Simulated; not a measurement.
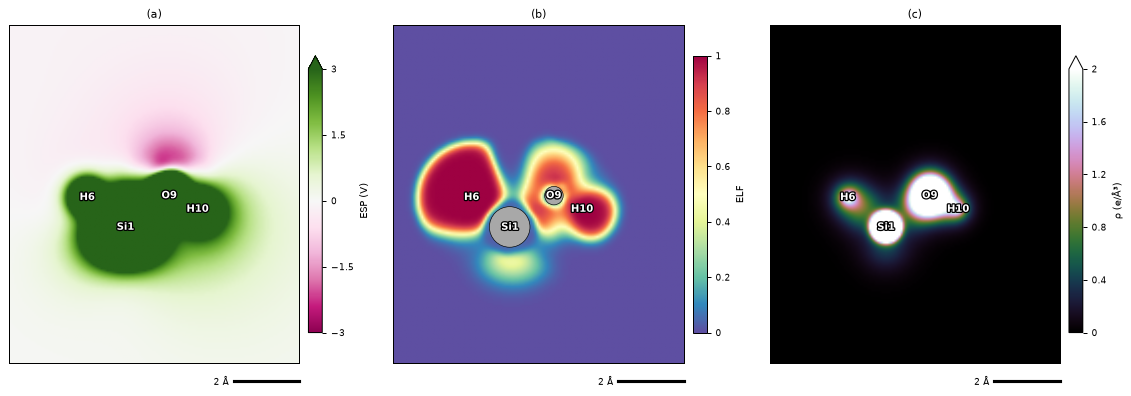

Figure. H4OSi···CH4. (a) electrostatic potential; (b) ELF; (c) electron density on the plane of atoms Si1, O9 and H10. Grey discs cover the atomic cores in the ELF map.

All numbers below come from RHF/6-31G*.

Input

```
crystal:
  periodic: [false, false, false]
  atoms:
    - { symbol: Si, position_ang: [-0.402946, 0.274606, -0.380357] }
    - { symbol: C, position_ang: [-0.140489, -0.261791, 2.654736] }
    - { symbol: H, position_ang: [-0.275342, -0.537732, 3.695987] }
    - { symbol: H, position_ang: [0.333099, -1.087071, 2.140284] }
    - { symbol: H, position_ang: [0.491398, 0.616626, 2.608511] }
    - { symbol: H, position_ang: [0.488366, 1.240566, 0.261411] }
    - { symbol: H, position_ang: [-0.454453, 0.570399, -1.827467] }
    - { symbol: H, position_ang: [0.117612, -1.09212, -0.240584] }
    - { symbol: O, position_ang: [-1.947121, 0.439284, 0.223003] }
    - { symbol: H, position_ang: [-2.655848, 0.225076, -0.364944] }
    - { symbol: H, position_ang: [-1.118778, -0.035842, 2.221722] }
basis:
  gaussian: { orbitals: "6-31G*" }
hamiltonian:
  xc: hf
relax:
  f_tol: 0.03
  max_steps: 50
output:
  orbitals: {}
```

Run with:

```sh
dft run input.yaml --threads 1 --pin off --max-ram 2048MiB --backend cpu --events-out ev --progress --plain --runs-dir out
```

The fields are those of the run's last geometry, not of the input's.

Read the bonding off the picture.

- Atoms in the plane: Si, H and O.
- Si–O (1.65 Å): ρ at the midpoint is about 1.1 e/Å³; the ELF peaks at about 0.90 between the atoms, as expected for a polar covalent bond.
- O–H (0.95 Å): ρ at the midpoint is about 3.7 e/Å³; the ELF climbs to about 1 towards the hydrogen, as it does in any bond to H; a covalent bond by its length.
- Si–H (1.47 Å): the density is about 0.81 e/Å³ at the midpoint; the ELF climbs to about 1 towards the hydrogen.
- The ELF also peaks beside O9, away from the bonds: lone-pair regions.
- Outside the dense part of the complex the potential is most negative (−2.2 V) near O9.

The run behind this (11 atoms in its input) took 22 s of wall time on one thread of Intel Xeon 6975P-C (Granite Rapids), with a peak memory of 0.14 GiB. The host was shared, so the time is rough. The program was a development build.
